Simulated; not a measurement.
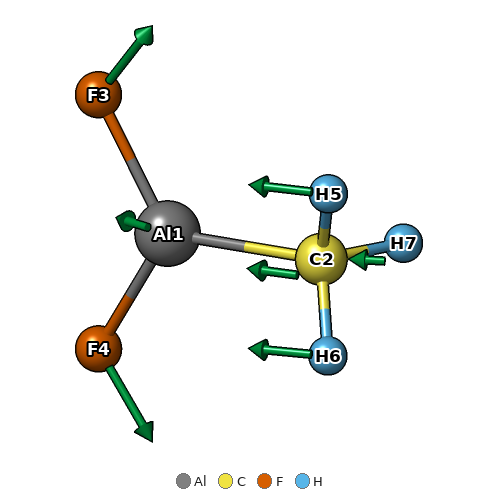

The arrows show one normal mode. Harmonic vibrations computed with RKS PBE0-D4/def2-TZVP at a stationary point of the same level.

What kind of motion is it?

Answer. Mostly F–Al–F bending.

Estimate its harmonic wavenumber.

Answer. 250 cm⁻¹; it is mode 4 of 15 counted from the lowest.

Cost: the PBE0-D4/def2-TZVP vibrational analysis behind this (7 atoms in its input) took 21 s of wall time on 8 threads of Arm Neoverse V1. The host was shared, and the program was a development build.
